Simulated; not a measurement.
# armchair WS2 nanoribbon (N = 5, bare edges): bands by functional and under strain, part 3 of 4

Wanted: the relaxed geometry and the bands of the armchair WS2 nanoribbon (N = 5, bare edges).

DFT PBE, plane waves, PAW; relaxation of a wire's period (the session's first sound run).

So far, band gap (eV): step 3 (the wire at its relaxed period, PBE) 0.448; step 4 (levels at the same atoms, level LDA, cutoff 420 eV, LDA PBE) 0.390; step 5 (another level of theory, level PBEsol, cutoff 420 eV, PBEsol PBE) 0.431; step 6 (levels at the same atoms, level r2SCAN, cutoff 500 eV, r2SCAN PBE) 0.642.

## 8. With spin-orbit coupling

This step: DFT PBE, plane waves, fully relativistic PAW; bands of a perfect wire with spin-orbit coupling.

Spin-orbit coupling mixes the spins and splits bands that cross or touch without it, so it can open or close channels. Fully relativistic datasets take the place of the scalar ones. Against the first PBE run of this kind, the mesh along the wire has 10 points against 15.

Input file input.yaml:

```yaml
crystal:
  lattice:
    - [13.36, 0.0, 0.0]
    - [0.0, 10.14, 0.0]
    - [0.0, 0.0, 5.4605608786]
  atoms:
    - { symbol: W, position: [0.281149278, 0.5, 0.034091636] }
    - { symbol: W, position: [0.5, 0.5, 0.984162857] }
    - { symbol: W, position: [0.718850722, 0.5, 0.034091636] }
    - { symbol: S, position: [0.253242049, 0.657791003, 0.323613086] }
    - { symbol: S, position: [0.253242049, 0.342208997, 0.323613086] }
    - { symbol: S, position: [0.5, 0.647007559, 0.335635914] }
    - { symbol: S, position: [0.5, 0.352992441, 0.335635914] }
    - { symbol: S, position: [0.746757951, 0.657791003, 0.323613086] }
    - { symbol: S, position: [0.746757951, 0.342208997, 0.323613086] }
    - { symbol: W, position: [0.372285014, 0.5, 0.510101278] }
    - { symbol: W, position: [0.627714986, 0.5, 0.510101278] }
    - { symbol: S, position: [0.381922383, 0.661402321, 0.823765119] }
    - { symbol: S, position: [0.381922383, 0.338597679, 0.823765119] }
    - { symbol: S, position: [0.618077617, 0.661402321, 0.823765119] }
    - { symbol: S, position: [0.618077617, 0.338597679, 0.823765119] }
kpoints:
  mp_grid: { grid: [1, 1, 10] }
  band_path: { path: ["Γ", Z], npoints: 50 }
scf:
  occupations: { method: fermi_dirac, width: 0.05 }
hamiltonian:
  xc: pbe
  pseudopotentials: { kind: paw_fr }
magnetization:
  noncollinear: true
  spin_orbit: true
```

On the command line:

```sh
$ dft run input.yaml --threads 8 --pin off --max-ram 16384MiB --backend cpu --events-out ev --progress --plain --runs-dir out
```

Numbers of over 12 decimals in the logs are rounded to 6 here.

The log of the run:

```text
[...]
non-collinear run that drives no moment, with spin-orbit: no starting moment large enough to seed its density (crystal.atoms[].spin), no starting occupations that ask for one, no magnetisation constraint and no magnetic field, so the semilocal B_xc is pinned to zero
Crystal: 15 atoms, lattice volume = 739.744 Å³
Basis set: ecut = 420 eV, 14423 PW (Γ)
Bands: 160, of which v1, the nominal top of the filled ones, is band 130 counted from 1 (129 counted from 0)
Symmetry: 4 space group operations + 4 with time reversal
[...]
k-points: 6 of 10 (time reversal used)
Projection manifold: j_resolved (fully-relativistic pseudo-atomic orbitals)
[...]
SCF iter   1: F=—  HF=-61075.934048 eV  |F-HF|=—  |Δ(HF+E_count)|=         —  Δρ=3.44e-2  dr2=1.47e1  dr2_m=0.00e0 (ungated)  ethr=3.10e-3  |M|=0.00e0 ∫|m|=0.00e0 μB  |m|>n=0.0e0 m-floor=0.0e0 τ_xc=0.0e0  β_m=0.30  ⟨swp⟩=8.5  Hψ=5206  notcnv=0
[...]
spin=Noncollinear: Resta preconditioning applied to the charge; magnetization (m_x, m_y, m_z) channels mix plain (no charge-response kernel on spin).
SCF iter   2: F=—  HF=-61073.202506 eV  |F-HF|=—  |Δ(HF+E_count)|=    2.73e0  Δρ=2.02e-2  dr2=4.29e0  dr2_m=0.00e0 (ungated)  ethr=3.10e-3  |M|=0.00e0 ∫|m|=0.00e0 μB  |m|>n=0.0e0 m-floor=0.0e0 τ_xc=0.0e0  β_m=0.40  ⟨swp⟩=3.0  Hψ=1656  notcnv=0  defer=90
[...]
SCF iter  13: F=-61072.059606 eV  HF=-61072.059606 eV  |F-HF|=7.20e-9  |Δ(HF+E_count)|=   9.86e-9  Δρ=1.02e-6  dr2=1.60e-8  dr2_m=0.00e0 (ungated)  ethr=7.69e-11  |M|=0.00e0 ∫|m|=0.00e0 μB  |m|>n=0.0e0 m-floor=0.0e0 τ_xc=0.0e0  ⟨swp⟩=13.2  Hψ=3459  notcnv=0
SCF 1 converged in 13 iterations: F = -61072.059606 eV  dr2 = 1.60e-8
[...]
SCF converged after 13 iterations
Magnetization: |M| = 0.0000 μB,  M = (+0.0000, +0.0000, +0.0000) μB
Absolute magnetization: 0.0000 μB (∫|m|)
  site 0: m = (+0.0000, +0.0000, +0.0000) μB, |m| = 0.0000 μB  (R = 0.94 Å)
  site 1: m = (+0.0000, +0.0000, +0.0000) μB, |m| = 0.0000 μB  (R = 1.00 Å)
  site 2: m = (+0.0000, +0.0000, +0.0000) μB, |m| = 0.0000 μB  (R = 0.94 Å)
  site 3: m = (+0.0000, +0.0000, +0.0000) μB, |m| = 0.0000 μB  (R = 0.94 Å)
  site 4: m = (+0.0000, +0.0000, +0.0000) μB, |m| = 0.0000 μB  (R = 0.94 Å)
  site 5: m = (+0.0000, +0.0000, +0.0000) μB, |m| = 0.0000 μB  (R = 1.00 Å)
  site 6: m = (+0.0000, +0.0000, +0.0000) μB, |m| = 0.0000 μB  (R = 1.00 Å)
  site 7: m = (+0.0000, +0.0000, +0.0000) μB, |m| = 0.0000 μB  (R = 0.94 Å)
  site 8: m = (+0.0000, +0.0000, +0.0000) μB, |m| = 0.0000 μB  (R = 0.94 Å)
  site 9: m = (+0.0000, +0.0000, +0.0000) μB, |m| = 0.0000 μB  (R = 0.98 Å)
  site 10: m = (+0.0000, +0.0000, +0.0000) μB, |m| = 0.0000 μB  (R = 0.98 Å)
  site 11: m = (+0.0000, +0.0000, +0.0000) μB, |m| = 0.0000 μB  (R = 0.98 Å)
  site 12: m = (+0.0000, +0.0000, +0.0000) μB, |m| = 0.0000 μB  (R = 0.98 Å)
  site 13: m = (+0.0000, +0.0000, +0.0000) μB, |m| = 0.0000 μB  (R = 0.98 Å)
  site 14: m = (+0.0000, +0.0000, +0.0000) μB, |m| = 0.0000 μB  (R = 0.98 Å)
Free energy (F): -61072.059606 eV
[...]
Internal energy: -61072.054926 eV  (E = F + TS)
E sigma→0 (E₀):  -61072.057266 eV
Entropy (-TS):   -0.004680 eV (-0.312 meV/atom)
Fermi energy:    0.845330 eV
[...]
--- Band table (eV; the first three rows and the last of 6) ---
  k-point 0: bands = [... 126 lower, 0.3203, 0.3203, 0.5561, 0.5561, 1.0332, 1.0332, 1.2184, 1.2184, ... 26 higher]
  k-point 1: bands = [... 126 lower, 0.3759, 0.3759, 0.5651, 0.5651, 1.1092, 1.1092, 1.2527, 1.2527, ... 26 higher]
  k-point 2: bands = [... 126 lower, 0.4598, 0.4598, 0.5533, 0.5533, 1.2374, 1.2374, 1.3108, 1.3108, ... 26 higher]
  k-point 5: bands = [... 126 lower, 0.5134, 0.5134, 0.5488, 0.5488, 1.2417, 1.2417, 1.3748, 1.3748, ... 26 higher]
```

Wall time 6.2 min (8 threads of Arm Neoverse V1, shared host); peak memory 13 GiB; 49 min of CPU time.

This step gave:

```yaml
energy_at_zero_smearing: -61072.0573 eV
band_gap: 0.4674 eV
```

Electronic bands along the path, in eV, zero at the Fermi level; v1 is the highest filled band, c1 the lowest empty one:

```tsv
point	v4	v3	v2	v1	c1	c2	c3	c4
Γ	-0.53	-0.53	-0.29	-0.29	0.19	0.19	0.37	0.37
Z	-0.33	-0.33	-0.30	-0.30	0.40	0.40	0.53	0.53
```

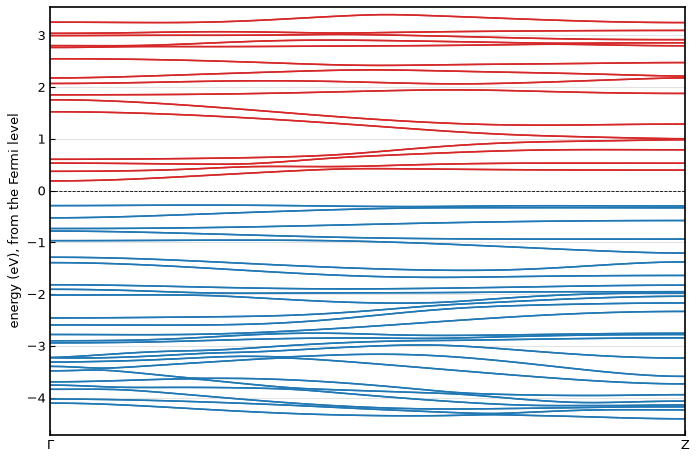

Electronic bands along the path; lines of filled and empty bands in two colours.

The gap is 0.467 eV, against 0.448 eV under PBE at the relaxed period, with no moment.

## 9. At a strained period, period over the relaxed period 0.94, k-mesh 1×1×12

This step: DFT PBE, plane waves, PAW; relaxation at a fixed period.

The period is set to 0.94 times the relaxed one and the atoms relax within it: strain changes bond lengths and angles, which shifts the bands against each other. Against the first PBE run of this kind, the mesh along the wire has 12 points against 15.

The cell differs from the one that the last finished run ended in (c 5.461 → 5.133 Å).

input.yaml, as its differences from that of step 8:

```diff
@@ -4,7 +4,7 @@
     - [0.0, 10.14, 0.0]
-    - [0.0, 0.0, 5.4605608786]
+    - [0.0, 0.0, 5.1329272259]
   atoms:
-    - { symbol: W, position: [0.281149278, 0.5, 0.034091636] }
+    - { symbol: W, position: [0.281149278, 0.5, 0.034091636], spin: 0.3 }
     - { symbol: W, position: [0.5, 0.5, 0.984162857] }
-    - { symbol: W, position: [0.718850722, 0.5, 0.034091636] }
+    - { symbol: W, position: [0.718850722, 0.5, 0.034091636], spin: 0.3 }
     - { symbol: S, position: [0.253242049, 0.657791003, 0.323613086] }
@@ -21,4 +21,6 @@
     - { symbol: S, position: [0.618077617, 0.338597679, 0.823765119] }
+magnetization:
+  spin_polarized: true
 kpoints:
-  mp_grid: { grid: [1, 1, 10] }
+  mp_grid: { grid: [1, 1, 12] }
   band_path: { path: ["Γ", Z], npoints: 50 }
@@ -28,5 +30,6 @@
   xc: pbe
-  pseudopotentials: { kind: paw_fr }
-magnetization:
-  noncollinear: true
-  spin_orbit: true
+relax:
+  max_steps: 40
+  f_tol: 0.02
+output:
+  stress: true
```

The log of the run:

```text
Warning: output.stress: scf.convergence.dr2_threshold = 1e-7 eV (the SCF's general default) is looser than the 1.5e-9 eV advised for a printed stress (1e-10 eV for each atom of the cell: 15). What an SCF threshold leaves in a stress goes as its square root, and in the free energy as the threshold itself, and one threshold admits the most on a small cell: [figures from the program's tests cut] Every solve of this run  [...]
[...]
Crystal: 15 atoms, lattice volume = 695.360 Å³
Basis set: ecut = 420 eV, 13573 PW (Γ), exchange–correlation on 180×144×72 points (8 copies of the dense FFT grid, shifted against one another)
Bands: 81, of which v1, the nominal top of the filled ones, is band 65 counted from 1 (64 counted from 0)
Symmetry: 4 space group operations
[...]
k-points: 7 of 12 (time reversal used)
[...]
Starting moments: Σ|m| = 0.6 μB on 2 of 15 sites
[...]
SCF iter   1: F=—  HF=-60952.005628 eV  |F-HF|=—  |Δ(HF+E_count)|=         —  Δρ=1.78e-2 (↑1.78e-2 ↓1.71e-2)  dr2=1.39e1  dr2_m=1.43e-2  M=0.001 μB ∫|m|=0.422 μB  β_m=0.30  ethr=3.10e-3  ⟨swp⟩=7.4  Hψ=5070  notcnv=0  defer=3
[...]
SCF iter  13: F=-60947.993172 eV  HF=-60947.993172 eV  |F-HF|=3.21e-8  |Δ(HF+E_count)|=   7.38e-8  Δρ=1.12e-6 (↑1.12e-6 ↓5.53e-7)  dr2=3.94e-8  dr2_m=2.13e-9  M=0.000 μB ∫|m|=0.000 μB  ethr=5.76e-11  ⟨swp⟩=1.0  Hψ=3202  notcnv=0
[...]
SCF 1 converged in 13 iterations: F = -60947.993172 eV  dr2 = 3.94e-8
[...]
relax step   1: F+E_penalty+E_count = -60947.99317179 eV  Δ(F+E_penalty+E_count) = +0.000e0 eV  max|allowed force component| = 1.629e0 eV/Å  Δτ_max = 0.0000 Å  (13 SCF iters, dr2 threshold 1.00e-5 eV, accepted)
[...]
SCF iter   9: F=-60948.365442 eV  HF=-60948.365452 eV  |F-HF|=1.07e-5  |Δ(HF+E_count)|=   5.23e-5  Δρ=1.26e-5 (↑1.26e-5 ↓1.20e-5)  dr2=1.27e-5  dr2_m=1.58e-9  M=-0.000 μB ∫|m|=0.000 μB  ethr=1.27e-8  ⟨swp⟩=2.1  Hψ=3797  notcnv=0
[...]
SCF 2 converged in 9 iterations: F = -60948.365442 eV  dr2 = 1.27e-5
relax step   2: F+E_penalty+E_count = -60948.36544173 eV  Δ(F+E_penalty+E_count) = -3.723e-1 eV  max|allowed force component| = 7.754e-1 eV/Å  Δτ_max = 0.1945 Å  (9 SCF iters, dr2 threshold 1.00e-4 eV, accepted)
SCF iter   1: F=—  HF=-60948.453184 eV  |F-HF|=—  |Δ(HF+E_count)|=         —  Δρ=2.16e-3 (↑2.08e-3 ↓2.16e-3)  dr2=1.45e-1  dr2_m=8.75e-4  M=-0.000 μB ∫|m|=0.014 μB  β_m=0.30  ethr=1.65e-3  ⟨swp⟩=4.1  Hψ=2478  notcnv=0  defer=84
[...]
SCF iter   9: F=-60948.436423 eV  HF=-60948.436428 eV  |F-HF|=5.00e-6  |Δ(HF+E_count)|=   6.23e-6  Δρ=8.22e-6 (↑7.30e-6 ↓8.22e-6)  dr2=5.46e-6  dr2_m=2.22e-9  M=-0.000 μB ∫|m|=0.000 μB  ethr=1.38e-9  ⟨swp⟩=1.6  Hψ=3213  notcnv=0
[...]
SCF 3 converged in 9 iterations: F = -60948.436423 eV  dr2 = 5.46e-6
[...]
relax step   3: F+E_penalty+E_count = -60948.43642296 eV  Δ(F+E_penalty+E_count) = -7.098e-2 eV  max|allowed force component| = 2.405e-1 eV/Å  Δτ_max = 0.0779 Å  (9 SCF iters, dr2 threshold 3.76e-5 eV, accepted)
[...]
relax step   4: F+E_penalty+E_count = -60948.44232004 eV  Δ(F+E_penalty+E_count) = -5.897e-3 eV  max|allowed force component| = 1.710e-1 eV/Å  Δτ_max = 0.0082 Å  (6 SCF iters, dr2 threshold 5.56e-6 eV, accepted)
[...]
relax step   5: F+E_penalty+E_count = -60948.44474502 eV  Δ(F+E_penalty+E_count) = -2.425e-3 eV  max|allowed force component| = 9.541e-2 eV/Å  Δτ_max = 0.0268 Å  (8 SCF iters, dr2 threshold 2.81e-6 eV, accepted)
[...]
relax step   6: F+E_penalty+E_count = -60948.44597817 eV  Δ(F+E_penalty+E_count) = -1.233e-3 eV  max|allowed force component| = 9.513e-2 eV/Å  Δτ_max = 0.0229 Å  (6 SCF iters, dr2 threshold 2.83e-6 eV, accepted)
[...]
relax step   7: F+E_penalty+E_count = -60948.44738837 eV  Δ(F+E_penalty+E_count) = -1.410e-3 eV  max|allowed force component| = 2.442e-2 eV/Å  Δτ_max = 0.0095 Å  (5 SCF iters, dr2 threshold 2.82e-6 eV, accepted)
SCF iter   1: F=—  HF=-60948.447260 eV  |F-HF|=—  |Δ(HF+E_count)|=         —  Δρ=2.47e-5 (↑2.47e-5 ↓2.47e-5)  dr2=2.35e-5  dr2_m=3.76e-9  M=-0.000 μB ∫|m|=0.000 μB  β_m=0.65  ethr=1.00e-7  ⟨swp⟩=2.3  Hψ=2078  notcnv=0  defer=86
[...]
SCF iter   6: F=-60948.447427 eV  HF=-60948.447427 eV  |F-HF|=1.55e-8  |Δ(HF+E_count)|=   9.24e-9  Δρ=5.50e-7 (↑5.50e-7 ↓5.50e-7)  dr2=1.97e-8  dr2_m=1.65e-13  M=-0.000 μB ∫|m|=0.000 μB  ethr=2.38e-11  ⟨swp⟩=2.0  Hψ=3436  notcnv=0
[...]
SCF 8 converged in 6 iterations: F = -60948.447427 eV  dr2 = 1.97e-8
relax step   8: F+E_penalty+E_count = -60948.44742669 eV  Δ(F+E_penalty+E_count) = -3.833e-5 eV  max|allowed force component| = 1.825e-3 eV/Å  Δτ_max = 0.0013 Å  (6 SCF iters, accepted)
[...]
the band table was solved once a step of the walk had ended and its energy, with any forces and stress, was formed, with the checks that follow a solve (6078 applications of the Hamiltonian). They found nothing against the state; the energy, forces and stress were not computed again (output.eigenvalues in the input reference)
[...]
SCF converged after 6 iterations
Magnetization: -0.0000 μB (65.0000 up, 65.0000 down)
Absolute magnetization: 0.0000 μB (∫|ρ↑−ρ↓|, with the PAW one-centre terms)
[...]
Per-site moments (μB) at R_I (Å): [(-1.2607250672756914e-7, 0.945704), (-6.427252247878591e-8, 0.978336), (-1.260725067148802e-7, 0.945704), (2.5921653753782512e-8, 0.945704), (2.592165383538696e-8, 0.945704), (-8.587844721955981e-9, 0.978336), (-8.587844741537067e-9, 0.978336), (2.5921653748433816e-8, 0.945704), (2.5921653842847057e-8, 0.945704), (1.1475789394777149e-7, 0.969453), (1.1475789388513147e-7, 0.969453), (1.1179723620806224e-8, 0.969453), (1.1179723651482066e-8, 0.969453), (1.1179723619712031e-8, 0.969453), (1.1179723629523887e-8, 0.969453)]
Free energy (F): -60948.447427 eV
[...]
Internal energy: -60948.439705 eV  (E = F + TS)
E sigma→0 (E₀):  -60948.443566 eV
Entropy (-TS):   -0.007722 eV (-0.515 meV/atom)
Fermi energy:    1.183617 eV
[...]
--- Forces (eV/Å), atoms counted from 1 ---
  atom   1  W     -0.00081295     0.00000000     0.00005226
  atom   2  W      0.00000000    -0.00000000    -0.00136677
  atom   3  W      0.00081295     0.00000000     0.00005226
  atom   4  S      0.00018271    -0.00125556    -0.00015570
  atom   5  S      0.00018271     0.00125556    -0.00015570
  atom   6  S      0.00000000     0.00115903     0.00128117
  atom   7  S      0.00000000    -0.00115903     0.00128117
  atom   8  S     -0.00018271    -0.00125556    -0.00015570
  atom   9  S     -0.00018271     0.00125556    -0.00015570
  atom  10  W     -0.00182517     0.00000000     0.00023537
  atom  11  W      0.00182517     0.00000000     0.00023537
  atom  12  S      0.00073648    -0.00093161    -0.00030602
  atom  13  S      0.00073648     0.00093161    -0.00030602
  atom  14  S     -0.00073648    -0.00093161    -0.00030602
  atom  15  S     -0.00073648     0.00093161    -0.00030602
  max |Σ_I F_I| component: 7.61e-5 eV/Å
--- Stress (GPa, compression-positive) ---
        0.008021      -0.000000      -0.000000
       -0.000000       0.035390       0.000000
       -0.000000       0.000000       3.288507
  P = ⅓ Tr σ = 1.1106 GPa (11.106 kbar)
--- Band table (eV; the first three rows and the last of 14) ---
  k-point 0 ↑: bands = [... 61 lower, 0.5604, 0.6190, 0.9025, 1.0137, 1.3086, 1.5238, 1.6440, 1.9236, ... 12 higher]
  k-point 1 ↑: bands = [... 61 lower, 0.5540, 0.6311, 0.9025, 0.9821, 1.4204, 1.5720, 1.6365, 1.9186, ... 12 higher]
  k-point 2 ↑: bands = [... 61 lower, 0.5265, 0.6656, 0.8260, 0.9263, 1.6191, 1.6603, 1.7240, 1.9111, ... 12 higher]
  k-point 6 ↓: bands = [... 61 lower, 0.3954, 0.4781, 0.7103, 0.7513, 1.6589, 1.9109, 2.0137, 2.0558, ... 12 higher]
--- Relaxed structure (8 steps of the walk, 8 accepted, 0 SCFs on fresh bases) ---
  F+E_penalty+E_count = -60948.44742669 eV   max|allowed force component| = 1.825e-3 eV/Å
  atoms:
    - { symbol: W, position: [0.273556, 0.500000, 0.016094] }
    - { symbol: W, position: [0.5, 0.500000, 0.984664] }
    - { symbol: W, position: [0.726444, 0.500000, 0.016094] }
    - { symbol: S, position: [0.244760, 0.656648, 0.329328] }
    - { symbol: S, position: [0.244760, 0.343352, 0.329328] }
    - { symbol: S, position: [0.5, 0.650926, 0.337660] }
    - { symbol: S, position: [0.5, 0.349074, 0.337660] }
    - { symbol: S, position: [0.755240, 0.656648, 0.329328] }
    - { symbol: S, position: [0.755240, 0.343352, 0.329328] }
    - { symbol: W, position: [0.370820, 0.500000, 0.504694] }
    - { symbol: W, position: [0.629180, 0.500000, 0.504694] }
    - { symbol: S, position: [0.381117, 0.663244, 0.828616] }
    - { symbol: S, position: [0.381117, 0.336756, 0.828616] }
    - { symbol: S, position: [0.618883, 0.663244, 0.828616] }
    - { symbol: S, position: [0.618883, 0.336756, 0.828616] }
```

It took 2.1 min on 8 threads; peak memory 4.5 GiB; 17 min of CPU time.

Relaxation path:

```tsv
step	energy less that of the first step (eV)	largest force component (eV/Å)
1	0.0000	1.6292
2	-0.3723	0.7754
3	-0.4433	0.2405
4	-0.4491	0.1710
5	-0.4516	0.0954
6	-0.4528	0.0951
7	-0.4542	0.0244
8	-0.4543	0.0018
```

The run keeps the 4 symmetry operations that it works with, so distortions that break them were not tested.

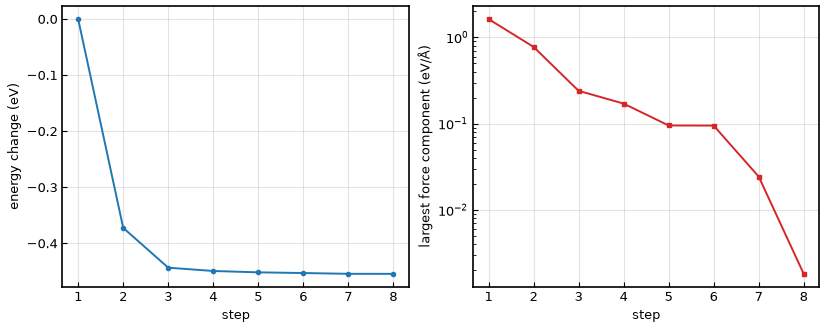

Energy and largest force along the relaxation.

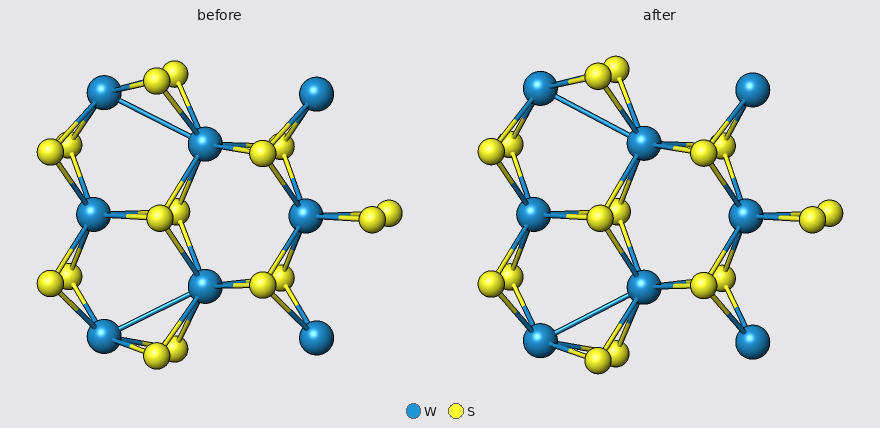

Before and after, at one scale.

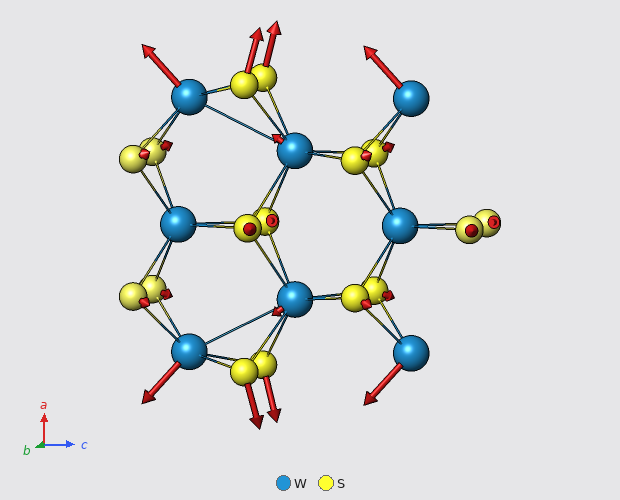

Displacements in the relaxation, exaggerated; the longest in the cell stands for 0.14 Å. Some periodic images of atoms are drawn too.

The atoms that moved most (Å):

```tsv
atom	dx	dy	dz	length
W1	-0.101	0.000	-0.092	0.137
W3	0.101	0.000	-0.092	0.137
S4	-0.113	-0.012	0.029	0.118
S5	-0.113	0.012	0.029	0.118
S8	0.113	-0.012	0.029	0.118
S9	0.113	0.012	0.029	0.118
S6	0.000	0.040	0.010	0.041
S7	0.000	-0.040	0.010	0.041
```

The relaxed structure:

```xyz
15
Lattice="13.3600 0.0000 0.0000 0.0000 10.1400 0.0000 0.0000 0.0000 5.1329" Properties=species:S:1:pos:R:3
W     3.6547    5.0700    0.0826
W     6.6800    5.0700    5.0542
W     9.7053    5.0700    0.0826
S     3.2700    6.6584    1.6904
S     3.2700    3.4816    1.6904
S     6.6800    6.6004    1.7332
S     6.6800    3.5396    1.7332
S    10.0900    6.6584    1.6904
S    10.0900    3.4816    1.6904
W     4.9542    5.0700    2.5906
W     8.4058    5.0700    2.5906
S     5.0917    6.7253    4.2532
S     5.0917    3.4147    4.2532
S     8.2683    6.7253    4.2532
S     8.2683    3.4147    4.2532
```

Numbers from this step:

* energy at zero smearing: -60948.4436 eV
* band gap: 0.295 eV

The gap is 0.295 eV, against 0.448 eV under PBE at the relaxed period, with no moment.

[end of part 3 of 4]

[Logs are printed without paths, hosts, clocks, repeated set-up lines and the standing remarks that a program may print on its own settings, such as how far it seeks lower states.]

[Hosts, paths, dates, database ids (printed as entryN), source tags and the programs' standing remarks are cut or masked in the printed files.]
